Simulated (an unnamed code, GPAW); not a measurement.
# Polarising 1T-MgBr2 under alpha-Ga2Se3 ferroelectric layer, AB with a field along the normal

The dipole of the cell at several fields, atoms fixed. What does the strongest field give, and what length does the slope stand for?

Set-up. GPAW 26.7.0, plane waves (400 eV), PAW setups, PBE, 9×9 mesh, a dipole layer in the vacuum; geometry relaxed without an applied field with the unnamed code. The cell's area is 12.49 Å², and e/ε0 = 180.95 V Å.

The runs, one held back:

```tsv
field (V/Å)	dipole (e Å)
−0.2	−0.2568
−0.1	−0.1696
−0.05	−0.1259
0.05	−0.0387
0.1	0.0050
0.2	0.0923
0.3	?
```

To predict: What is the dipole at 0.3 V/Å?

Worked answer. A line through the 6 points has the slope α = 0.873 e Å per V/Å and the intercept p₀ = −0.0823 e Å (r.m.s. residual 3.5e−05). At 0.3 V/Å it gives p = −0.0823 + 0.873 × 0.3 = 0.1795 e Å; the run gives 0.1796 e Å, so the response stays linear to 0.0 % of the induced part. Dividing by ε0 and the area: α/(ε0 A) = 0.873 × 180.95 / 12.49 = 12.65 Å, against 13.22 Å between the outer nuclei. For a gapped layer this length is t(1 − 1/ε), so it fixes ε only once a thickness t is chosen.

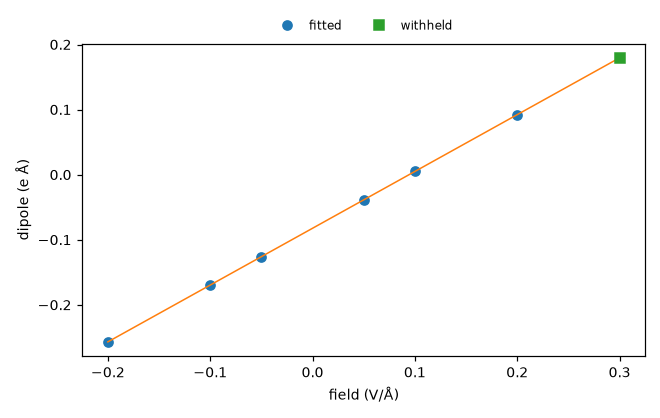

The line and the withheld run.

**Limits.** This is the electronic response alone; ions that move would add to it in polar layers. No run was spin-polarised, so magnetic states weren't tested.

Measured cost (MgGa2Se3Br2, 8 atoms), on shared hosts:

| program | run | level | k-mesh | cutoff | hardware | runs | wall time |
| --- | --- | --- | --- | --- | --- | --- | --- |
| unnamed code | cell relaxation | PBE+D3(BJ) | 9×9×1 | 420 eV | 4 threads of Intel Xeon Platinum 8488C (Sapphire Rapids) | 1 | 1.9 min |

[Logs are printed without paths, hosts, clocks, repeated set-up lines and the standing remarks that a program may print on its own settings, such as how far it seeks lower states.]
